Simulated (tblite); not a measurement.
## Run report: C6H10Sn, relaxed scan

System: C6H10Sn.
Method: GFN2-xTB relaxed scan under a harmonic restraint, gas phase (tblite 0.8.0).

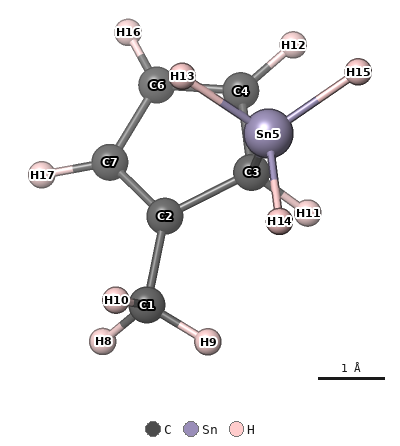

Fig. 1: The structure (ball-and-stick view, seen at a tilt; atoms are numbered from 1 in the order of the input). Sticks mark near contacts. Bond lengths as drawn: C–C 1.34 to 1.49 Å, C–H 1.07 to 1.09 Å, C–Sn 2.19 Å and H–Sn 1.66 to 1.68 Å.

### Input
```
{"job": {"xc": "GFN2-xTB", "basis": "xTB", "coordinate": [["d", [4, 3], 1], ["d", [4, 1], -1]], "kind": "drive"}, "charge": 0, "multiplicity": 1}
C     -1.519480     2.442318     2.507843
C     -0.637943     1.641325     1.615159
C     -1.145719     0.866183     0.460675
C      0.073597     0.336680    -0.181880
Sn    -2.232672    -0.853874     1.279384
C      1.137552     0.679501     0.565580
C      0.700902     1.483665     1.673430
H     -1.018731     3.357384     2.816868
H     -2.444017     2.702171     1.995009
H     -1.777085     1.882230     3.408810
H     -1.833233     1.399676    -0.191470
H      0.067257    -0.226296    -1.097261
H     -1.288729    -1.679296     2.371109
H     -3.631534    -0.373867     2.066979
H     -2.699631    -1.928468     0.086938
H      2.163714     0.423600     0.371189
H      1.362304     1.908409     2.408673
```

The first line tells a small driver script what to run in tblite; the rest is the geometry in Å.

Machine: 1 CPU thread, shared host.

Run as:
```bash
OMP_NUM_THREADS=1 python <driver script> task.json out
```

### What the program printed
```
point  coordinate     E/eV
  0      0.142     -543.63844
  1      0.287     -543.58476
  2      0.431     -543.49580
  3      0.576     -543.37146
  4      0.732     -543.22022
  5      0.964     -543.33184
  6      1.110     -543.49333
  7      1.257     -543.52765
```

### Results in brief

```tsv
quantity	value
outcome	converged
wall time	1.9 s
peak memory	0.19 GiB
```

Hardware: one thread of Arm Neoverse V2. The machine was shared with other jobs.
